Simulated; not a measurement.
Run report: SiH₃, single-point calculation

System: SiH₃, multiplicity 2.
Method: r2SCAN/def2-SVP, UKS.

The geometry was optimised with r2SCAN/def2-SVP.

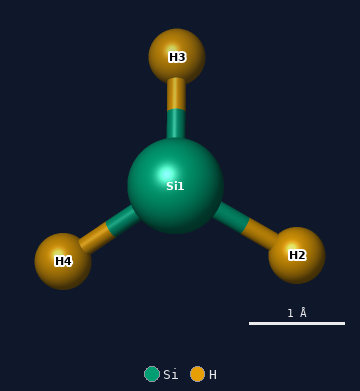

The structure (ball-and-stick view, seen on its broad side; atoms are numbered from 1 in the order of the input).

**Input file**
```yaml
crystal:
  periodic: [false, false, false]
  atoms:
    - {symbol: Si, position_ang: [-0.759376, 1.137274, -0.979183]}
    - {symbol: H, position_ang: [-1.782323, 0.188699, -1.509887]}
    - {symbol: H, position_ang: [-0.201375, 2.005592, -2.057287]}
    - {symbol: H, position_ang: [-1.293025, 1.944335, 0.157357]}
basis:
  gaussian: {orbitals: def2-SVP}
hamiltonian: {xc: {name: r2SCAN}}
magnetization: {spin_polarized: true, initial_magnetization: 1}
```

Hardware: 1 thread of Arm Neoverse V2, 24 GiB of memory available, shared host.

Launch command:
```bash
dft run in.yaml --threads 1 --pin off --max-ram 3480MiB --events-out events.jsonl --progress --plain --runs-dir runs
```

**Output**
```
Functional definition: r2SCAN
  name "r2SCAN"
  parameter k0 = 0.174
  parameter k1 = 0.065
  parameter a1 = 4.9479
  exchange = r2scan_x(k0 = k0, k1 = k1, a1 = a1)
  correlation = r2scan_c
370 factors; their error is unknown
mean field evaluation 1: about -7921.0563 eV, gradient 6.2e0 eV
mean field evaluation 2: about -7921.3723 eV, gradient 2.4e0 eV
mean field evaluation 4: about -7921.4248 eV, gradient 8.9e-2 eV
mean field evaluation 8: about -7921.3912 eV, gradient 3.6e-3 eV
mean field -7921.39118162 eV, -291.1057566126 hartree, gradient 5.4e-6 eV, S^2 0.754505; 0 other end points of the search recorded, 0 dependent functions left out
reference -7921.39119010 eV, -291.1057569244 hartree; 9, 8 occupied and 24, 25 virtual orbitals, 370 factors
Total energy: -7921.39119010 eV, -291.1057569244 hartree
```

**Results in brief**

| quantity | value |
| --- | --- |
| outcome | converged |
| total energy | −291.105757 hartree |
| basis functions | 33 |
| ⟨S²⟩ | 0.755 |
| SCF solution under orbital rotations | stable |
| wall time | 1.1 s |
| peak memory | 0.096 GiB |
